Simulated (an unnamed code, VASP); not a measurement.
# MgSe (MgSe (001), 5 units) in two plane-wave programs

Aim: how closely do two programs agree when they are given the same cell, functional and k mesh? The structure shown is the end of the VASP relaxation below.

Program: the unnamed code. Level of theory: plane waves, with VASP 6.6.1 beside it; single point at PBE and band structure at PBE. Results are calculated unless marked as measured.

## 1. The starting structure

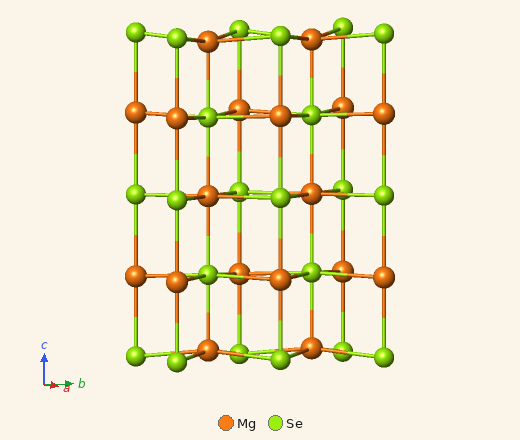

The starting structure, seen from the side, with the c axis up (magnesium orange, selenium green). 1×2×1 cells are drawn. Some periodic images of atoms are drawn too.

The cell holds 10 atoms: 5 Mg and 5 Se. Cell: a = 3.861 Å, b = 3.861 Å, c = 28.920 Å, α = 90.0°, β = 90.0°, γ = 90.0°. It derives from MgSe (rocksalt MgSe). Vacuum lies along c.

Coordinates:

```xyz
10
Lattice="3.8608 0.0000 0.0000 0.0000 3.8608 0.0000 0.0000 0.0000 28.9200" Properties=species:S:1:pos:R:3
Mg    1.9304    1.9304    9.0988
Mg    0.0000    0.0000   11.6171
Mg    1.9304    1.9304   14.4600
Mg    0.0000    0.0000   17.3029
Mg    1.9304    1.9304   19.8212
Se    0.0000    0.0000    8.8360
Se    1.9304    1.9304   11.7298
Se    0.0000    0.0000   14.4600
Se    1.9304    1.9304   17.1902
Se    0.0000    0.0000   20.0840
```

## 2. VASP: relaxation, PBE

This run makes the geometry at which the two programs are then compared.

Lines of VASP's logs that name or quote its potential files are left out.

INCAR

```
SYSTEM = MgSe
PREC = Normal
ENCUT = 300
EDIFF = 1E-05
NELM = 120
ISMEAR = 0
SIGMA = 0.05
LREAL = .FALSE.
ALGO = Fast
GGA = PE
NBANDS = 30
LORBIT = 11
LWAVE = .FALSE.
LCHARG = .FALSE.
KPAR = 4
IBRION = 2
NSW = 40
ISIF = 2
EDIFFG = -0.03
POTIM = 0.4
MAXMIX = 40
IDIPOL = 3
LDIPOL = .TRUE.
DIPOL = 0.5 0.5 0.5
```

POSCAR

```
MgSe
1.0
    3.8608030300      0.0000000000      0.0000000000
    0.0000000000      3.8608030300      0.0000000000
    0.0000000000      0.0000000000     28.9200000000
Mg Se
5 5
Direct
    0.5000000000      0.5000000000      0.3112033195
    0.0000000000      0.0000000000      0.4056016598
    0.5000000000      0.5000000000      0.5000000000
    0.0000000000      0.0000000000      0.5943983402
    0.5000000000      0.5000000000      0.6887966805
    0.0000000000      0.0000000000      0.3112033195
    0.5000000000      0.5000000000      0.4056016598
    0.0000000000      0.0000000000      0.5000000000
    0.5000000000      0.5000000000      0.5943983402
    0.0000000000      0.0000000000      0.6887966805
```

KPOINTS

```
Automatic mesh
0
Gamma
8 8 1
0 0 0
```

The projector-augmented-wave data sets are Mg and Se (PBE family, release 64).

The run is started by

```sh
$ mpirun -np 4 vasp_std
```

Numbers of over 12 decimals in the logs are rounded to 6 here.

The program printed:

```text
[banner, memory and clock lines left out]
running    4 mpi-ranks, on    1 nodes
 distrk:  each k-point on    1 cores,    4 groups
 distr:  one band on    1 cores,    1 groups

 POSCAR found type information on POSCAR MgSe
 POSCAR found :  2 types and      10 ions
 LDA part: xc-table for (Slater+PW92), standard interpolation
 POSCAR, INCAR and KPOINTS ok, starting setup
 FFT: planning ... GRIDC
 FFT: planning ... GRID_SOFT
 FFT: planning ... GRID
 WAVECAR not read
 entering main loop
       N       E                     dE             d eps       ncg     rms          rms(c)
DAV:   1     0.198046586764E+03    0.19805E+03   -0.10116E+04   900   0.645E+02
DAV:   2    -0.100814589198E+02   -0.20813E+03   -0.20110E+03  1274   0.151E+02
DAV:   3    -0.378538293563E+02   -0.27772E+02   -0.27591E+02  1076   0.590E+01
DAV:   4    -0.386947185091E+02   -0.84089E+00   -0.83979E+00  1210   0.125E+01
DAV:   5    -0.387113986848E+02   -0.16680E-01   -0.16677E-01  1142   0.161E+00    0.683E+00
RMM:   6    -0.370198971933E+02    0.16915E+01   -0.22663E+00   900   0.452E+00    0.417E+00
RMM:   7    -0.367389065399E+02    0.28099E+00   -0.24536E+00   900   0.461E+00    0.194E+00
RMM:   8    -0.367375779551E+02    0.13286E-02   -0.35659E-01   900   0.205E+00    0.748E-01
RMM:   9    -0.367178224227E+02    0.19756E-01   -0.50776E-02   900   0.791E-01    0.143E-01
RMM:  10    -0.367202483824E+02   -0.24260E-02   -0.20426E-02   901   0.424E-01    0.226E-01
RMM:  11    -0.367189722027E+02    0.12762E-02   -0.27190E-03   900   0.197E-01    0.442E-02
RMM:  12    -0.367194429410E+02   -0.47074E-03   -0.17478E-03   900   0.139E-01    0.308E-02
RMM:  13    -0.367196807292E+02   -0.23779E-03   -0.23119E-04   918   0.559E-02    0.270E-02
RMM:  14    -0.367200231341E+02   -0.34240E-03   -0.88611E-05   770   0.306E-02    0.183E-02
RMM:  15    -0.367201166171E+02   -0.93483E-04   -0.72136E-05   797   0.237E-02    0.370E-03
RMM:  16    -0.367201978555E+02   -0.81238E-04   -0.15806E-05   635   0.121E-02    0.314E-03
RMM:  17    -0.367202136645E+02   -0.15809E-04   -0.48117E-06   514   0.575E-03    0.310E-03
RMM:  18    -0.367202255517E+02   -0.11887E-04   -0.19560E-06   443   0.439E-03    0.161E-03
RMM:  19    -0.367202346390E+02   -0.90872E-05   -0.29313E-06   551   0.518E-03
   1 F= -.36720235E+02 E0= -.36720235E+02  d E =-.367202E+02
[... from here on, the cycles between the ionic steps are left out ...]
   2 F= -.36763604E+02 E0= -.36763604E+02  d E =-.433692E-01
   3 F= -.36838053E+02 E0= -.36838053E+02  d E =-.117818E+00
   4 F= -.36843707E+02 E0= -.36843707E+02  d E =-.123472E+00
   5 F= -.36862311E+02 E0= -.36862311E+02  d E =-.186044E-01
   6 F= -.36870359E+02 E0= -.36870359E+02  d E =-.266516E-01
   7 F= -.36873513E+02 E0= -.36873513E+02  d E =-.315450E-02
   8 F= -.36875206E+02 E0= -.36875206E+02  d E =-.484729E-02
   9 F= -.36875758E+02 E0= -.36875758E+02  d E =-.551771E-03
  10 F= -.36876663E+02 E0= -.36876663E+02  d E =-.145714E-02
  11 F= -.36877094E+02 E0= -.36877094E+02  d E =-.430451E-03
 ZBRENT: can't locate minimum, use default step
 trial-energy change:   -0.000430  1 .order   -0.000424   -0.000471   -0.000376
 step:   4.8031(harm=  5.9817)  dis= 0.01399  next Energy=   -36.877836 (dE=-0.117E-02)
 bond charge predicted
       N       E                     dE             d eps       ncg     rms          rms(c)
DAV:   1    -0.368764438467E+02    0.65410E-03   -0.32956E-01   924   0.225E+00    0.205E-01
RMM:   2    -0.368776342746E+02   -0.11904E-02   -0.14348E-02   900   0.492E-01    0.326E-02
RMM:   3    -0.368777917530E+02   -0.15748E-03   -0.13840E-03   897   0.175E-01    0.179E-02
RMM:   4    -0.368778190893E+02   -0.27336E-04   -0.25698E-04   880   0.754E-02    0.213E-02
RMM:   5    -0.368778224626E+02   -0.33733E-05   -0.52753E-05   741   0.351E-02
  12 F= -.36877822E+02 E0= -.36877822E+02  d E =-.115933E-02
 curvature:  -6.92 expect dE=-0.180E-03 dE for cont linesearch -0.207E-04
 trial: gam= 0.00000 g(F)=  0.260E-04 g(S)=  0.000E+00 ort = 0.538E-04 (trialstep = 0.192E+01)
 search vector abs. value=  0.260E-04
 reached required accuracy - stopping structural energy minimisation
```

Hardware: 4 MPI ranks of Intel Xeon 6975P-C (Granite Rapids), shared host.

From OUTCAR (step 2):

```text
ion  position               nearest neighbor table
   1  0.500  0.500  0.311-   7 2.73   6 2.73   6 2.73   6 2.73   6 2.73
   2  0.000  0.000  0.406-   8 2.73   6 2.73   7 2.73   7 2.73   7 2.73   7 2.73
   3  0.500  0.500  0.500-   7 2.73   9 2.73   8 2.73   8 2.73   8 2.73   8 2.73
   4  0.000  0.000  0.594-   8 2.73  10 2.73   9 2.73   9 2.73   9 2.73   9 2.73
   5  0.500  0.500  0.689-   9 2.73  10 2.73  10 2.73  10 2.73  10 2.73
   6  0.000  0.000  0.311-   2 2.73   1 2.73   1 2.73   1 2.73   1 2.73
   7  0.500  0.500  0.406-   3 2.73   1 2.73   2 2.73   2 2.73   2 2.73   2 2.73
   8  0.000  0.000  0.500-   2 2.73   4 2.73   3 2.73   3 2.73   3 2.73   3 2.73
   9  0.500  0.500  0.594-   3 2.73   5 2.73   4 2.73   4 2.73   4 2.73   4 2.73
  10  0.000  0.000  0.689-   4 2.73   5 2.73   5 2.73   5 2.73   5 2.73

  LATTYP: Found a simple tetragonal cell.
 ALAT       =     3.8608030300
 C/A-ratio  =     7.4906696289

 Subroutine GETGRP returns: Found 16 space group operations
 (whereof 16 operations were pure point group operations)

The static configuration has the point symmetry D_4h.

 Found     15 irreducible k-points:

   k-points           NKPTS =     15   k-points in BZ     NKDIM =     15   number of bands    NBANDS=     30

   dimension x,y,z NGX =    16 NGY =   16 NGZ =  126
   dimension x,y,z NGXF=    32 NGYF=   32 NGZF=  252

   ENCUT  =  300.0 eV  22.05 Ry    4.70 a.u.   5.45  5.45 40.84*2*pi/ulx,y,z

   NELECT =      40.0000    total number of electrons

 k-points in reciprocal lattice and weights: Automatic mesh
   0.00000000  0.00000000  0.00000000       0.016
   0.12500000  0.00000000  0.00000000       0.062
   0.25000000  0.00000000  0.00000000       0.062
   0.37500000  0.00000000  0.00000000       0.062
   0.50000000  0.00000000  0.00000000       0.031
   0.12500000  0.12500000  0.00000000       0.062
   0.25000000  0.12500000  0.00000000       0.125
   0.37500000  0.12500000  0.00000000       0.125
   0.50000000  0.12500000  0.00000000       0.062
[...]
0.50000000  0.37500000  0.00000000       0.062
   0.50000000  0.50000000  0.00000000       0.016

 dipolmoment           0.000000      0.000000     -0.000000 electrons x Angstroem

 average (electrostatic) potential at core
       1 -42.7168       2 -42.4832       3 -42.4338       4 -42.4832       5 -42.7168
       6 -58.0094       7 -58.2484       8 -58.0166       9 -58.2484      10 -58.0094

 E-fermi :  -1.0941

 k-point     1 :       0.0000    0.0000    0.0000
  band No.  band energies     occupation
    ...
     16      -1.6990      2.00000
     17      -1.6990      2.00000
     18      -1.6916      2.00000
     19      -1.3644      2.00000
     20      -1.3644      2.00000
     21       0.7978      0.00000
     22       1.1066      0.00000
     23       1.2903      0.00000
     24       2.0778      0.00000
     25       2.6002      0.00000
    ...

 k-point     2 :       0.1250    0.0000    0.0000
  band No.  band energies     occupation
    ...
     16      -1.9584      2.00000
     17      -1.7227      2.00000
     18      -1.6630      2.00000
     19      -1.4445      2.00000
     20      -1.3577      2.00000
     21       1.3281      0.00000
     22       1.7099      0.00000
     23       1.7265      0.00000
     24       2.3813      0.00000
     25       2.8392      0.00000
    ...

 k-point     3 :       0.2500    0.0000    0.0000
  band No.  band energies     occupation
    ...
     16      -1.8070      2.00000
     17      -1.7345      2.00000
     18      -1.7272      2.00000
     19      -1.5836      2.00000
     20      -1.3697      2.00000
     21       2.0413      0.00000
     22       2.2999      0.00000
     23       2.5202      0.00000
     24       2.8412      0.00000
     25       3.0200      0.00000
    ...

  Total       -1.0323855     -1.0323855      0.2192511      0.0000000      0.0000000      0.0000000
  in kB       -3.8370626     -3.8370626      0.8148895      0.0000000      0.0000000      0.0000000
  external PRESSURE =      -2.2864119 kB  Pullay stress =       0.0000000 kB

  energy-cutoff  :      300.00
  volume of cell :      431.08
      direct lattice vectors                 reciprocal lattice vectors
     3.860803030  0.000000000  0.000000000     0.259013473  0.000000000  0.000000000
     0.000000000  3.860803030  0.000000000     0.000000000  0.259013473  0.000000000
     0.000000000  0.000000000 28.920000000     0.000000000  0.000000000  0.034578147

 POSITION                                       TOTAL-FORCE (eV/Angst)
 -----------------------------------------------------------------------------------
      1.93040      1.93040      9.09879         0.000000      0.000000     -0.011686
      0.00000      0.00000     11.61705         0.000000     -0.000000     -0.006669
      1.93040      1.93040     14.46000         0.000000     -0.000000      0.000000
      0.00000      3.86080     17.30295         0.000000     -0.000000      0.006669
      1.93040      1.93040     19.82121         0.000000     -0.000000      0.011686
      0.00000      0.00000      8.83601        -0.000000     -0.000000     -0.008044
      1.93040      1.93040     11.72978        -0.000000      0.000000      0.009526
      0.00000      0.00000     14.46000         0.000000     -0.000000      0.000000
      1.93040      1.93040     17.19022         0.000000      0.000000     -0.009526
      0.00000      0.00000     20.08399         0.000000     -0.000000      0.008044
 -----------------------------------------------------------------------------------
    total drift:                                0.000000     -0.000000     -0.000000

  FREE ENERGIE OF THE ION-ELECTRON SYSTEM (eV)
  ---------------------------------------------------
  free  energy   TOTEN  =       -36.8778224626 eV

  energy  without entropy=      -36.8778224626  energy(sigma->0) =      -36.87782246

 reached required accuracy - stopping structural energy minimisation

 vacuum level on the upper side and lower side of the slab         3.977         3.977

 total charge
# of ion       s       p       d       tot
------------------------------------------
    1        0.145   0.113   0.029   0.287
    2        0.141   0.118   0.031   0.291
    3        0.141   0.120   0.033   0.294
    4        0.141   0.118   0.031   0.291
    5        0.145   0.113   0.029   0.287
    6        1.438   2.449   0.009   3.895
    7        1.435   2.507   0.013   3.954
    8        1.435   2.484   0.011   3.930
    9        1.435   2.507   0.013   3.954
   10        1.438   2.449   0.009   3.895
--------------------------------------------------
tot          7.894  12.976   0.208  21.078

[... 3 further parts left out ...]
```

CONTCAR:

```
MgSe
   1.00000000000000
     3.8608030300000000    0.0000000000000000    0.0000000000000000
     0.0000000000000000    3.8608030300000000    0.0000000000000000
     0.0000000000000000    0.0000000000000000   28.9200000000000017
  Mg              Se
     5     5
Direct
     0.5000000000000000    0.5000000000000000    0.3146194103655849
     0.0000000000000000    0.0000000000000000    0.4016961385390347
     0.5000000000000000    0.5000000000000000    0.5000000000000000
     0.0000000000000000    1.0000000000000000    0.5983038614609656
     0.5000000000000000    0.5000000000000000    0.6853805896344153
     0.0000000000000000    0.0000000000000000    0.3055329534871347
     0.5000000000000000    0.5000000000000000    0.4055938948702713
     0.0000000000000000    0.0000000000000000    0.5000000000000000
     0.5000000000000000    0.5000000000000000    0.5944061051297288
     0.0000000000000000    0.0000000000000000    0.6944670465128656
```

[end of part 1 of 2]

[Lines on the potential files, build, host, timing and source positions are cut from VASP's logs without a mark.]

[Logs are printed without paths, hosts, clocks, repeated set-up lines and the standing remarks that a program may print on its own settings, such as how far it seeks lower states.]

[Hosts, paths, dates, database ids (printed as entryN), source tags and the programs' standing remarks are cut or masked in the printed files.]
